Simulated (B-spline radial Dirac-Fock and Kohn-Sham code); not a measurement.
Bohrium (Z = 107). Method: a Dirac–Hartree–Slater potential of the neutral atom, no hole, surface-current nucleus (computed with a B-spline radial code).

Predict the main features of the following plot. Internal conversion coefficients by shell for electric multipoles at a transition energy of 100 keV (K and L shells).

The shells shown sum to 0.140 (E1), 36.0 (E2), 727 (E3), 8030 (E4), 70400 (E5). The largest bar is L2 for E1, L2 for E2, L2 for E3, L2 for E4, L2 for E5. The K shell is closed at this energy.

The result:

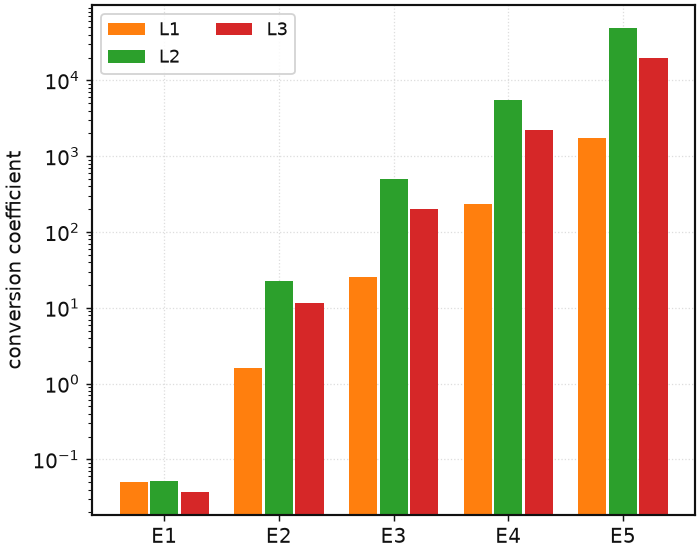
